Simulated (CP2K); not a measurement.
# Core excitations of fluoroform at the C K edge

The C K edge of one free molecule of fluoroform (CHF₃), computed by linear-response time-dependent DFT in CP2K (PBE with 45 % exact exchange, aug-cc-pVTZ basis) at a relaxed geometry; the core level is corrected by the GW2X method. Each line is drawn as a Gaussian of 0.5 eV full width. The dashed line marks the ionisation threshold.

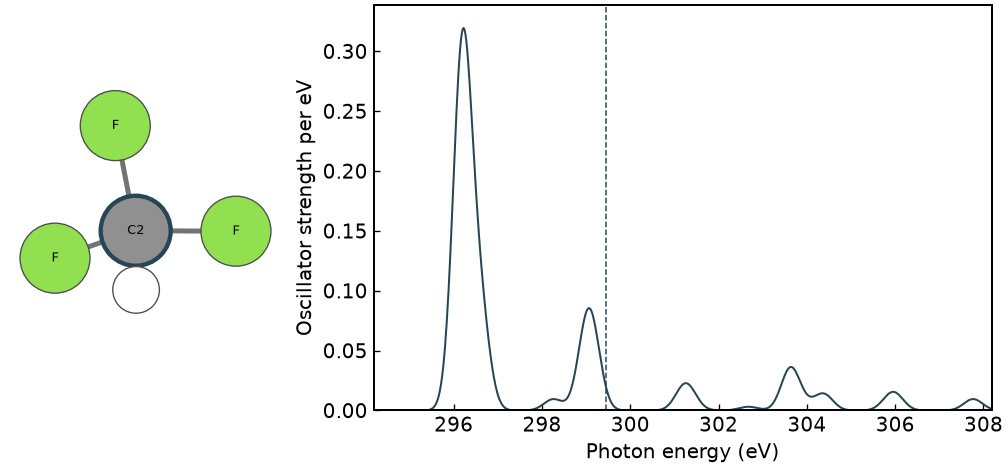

The first maximum lies at 296.2 eV, 3.2 eV below the threshold at 299.5 eV. Against measured spectra such C 1s lines come out up to 2.5 eV too high, by how much varies from molecule to molecule. Vibrations aren't included. Past the threshold the finite basis replaces the continuum by separate lines, which shouldn't be read one by one.

Measured cost: 21 s on 2 threads of Arm Neoverse V2, shared host (CP2K, core-level spectrum, PBEh(45%), all-electron, CHF3, 5 atoms, basis aug-cc-pVTZ).
